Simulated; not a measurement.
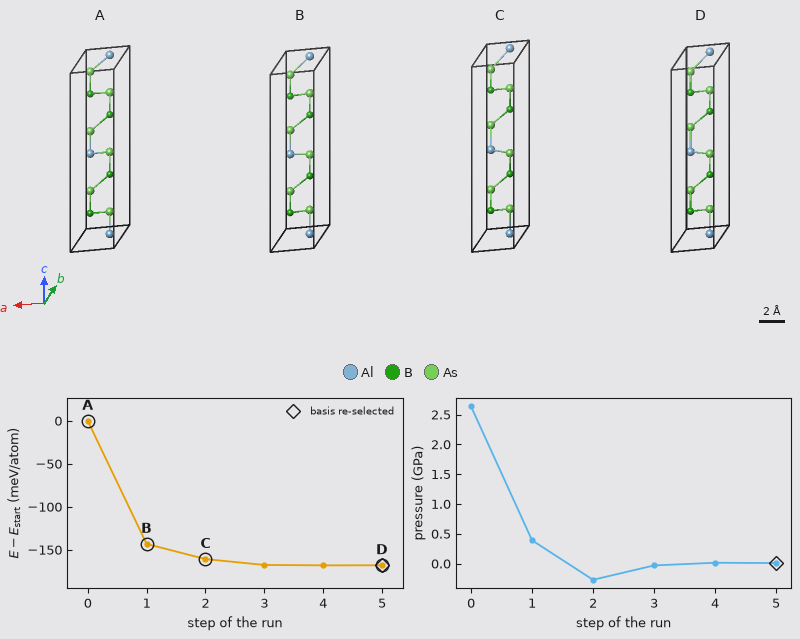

Frames of a relaxation of a crystal of AlB2As3 (a generated structure, set up in P6_3mc) (coarse preliminary run), marked on the history of the run. The picture is a ball-and-stick view of the cell of the calculation, seen from a free direction.

Level of theory: DFT PBE, scalar-relativistic, plane waves, PAW. Set-up: plane-wave cutoff 420 eV; k-point mesh 6 × 6 × 1; occupations gaussian; smearing width 0.1 eV; no spin polarisation; cell and atoms relaxed; force threshold 0.04 eV/Å; at most 70 steps.

Q: What happens along the run?

A: After 4 accepted moves (5 points after the start) the energy has fallen by 168 meV per atom. The largest force component goes from 3.8 to 0.032 eV/Å. The pressure goes from 2.64 to 0.01 GPa. The SCF was repeated once at an unchanged geometry on a basis and grid sized afresh for the cell, which shifted the energy by 0.1 meV per atom at most. The largest moves relative to the cell, 0.30 Å, are those of As atoms. By element the largest moves are As 0.30 Å, B 0.15 Å, Al 0.03 Å. The drawn cell changes as follows: a = b 3.636 → 3.582 Å (−1.5 %), c 17.929 → 18.234 Å (+1.7 %); the volume changes by −1.3 %. Among the contacts that change: Al–As 2.239 → 2.484 Å, As–B 2.239 → 2.091 Å, As–B 2.239 → 2.111 Å, Al–As 2.229 → 2.337 Å. Among the angles between lasting bonds that change: Al–As–Al 109.3° → 100.0°, As–Al–As 109.3° → 100.0°, As–Al–As 109.6° → 117.8°. The space group stays P6_3mc (No. 186). Energy changes below include the shifts from bases selected anew. From step 0 to 1: As atoms move most (0.19 Å), volume −0.8 %, energy −143 meV per atom. From step 1 to 2: As atoms move most (0.15 Å), volume −1.3 %, energy −17.6 meV per atom. From step 2 to 5: Al atoms move most (0.06 Å), volume +0.8 %, energy −7.2 meV per atom.

```
step  E − E(0), meV/atom  largest force component, eV/Å  pressure, GPa  volume, Å³/atom                      note
   0                0.00                         3.8013           2.64           17.111                          
   1             -143.08                         1.1239           0.39           16.973                          
   2             -160.71                         0.5734          -0.27           16.750                          
   3             -167.53                         0.2068          -0.03           16.841                          
   4             -167.99                         0.0321           0.02           16.881                          
   5             -167.92                         0.0323           0.01           16.881  same geometry, new basis
```

Timing: the PBE cell relaxation behind this (12 atoms in its input) needed 25 s of wall time on one thread of AMD EPYC 9R45 (Zen 5), with a peak memory of 0.5 GiB. Launch command: `dft run input.yaml --threads 1 --pin off --max-ram 2560MiB --backend cpu --events-out ev --progress --plain --runs-dir out`. The host was shared, and the program was a development build.
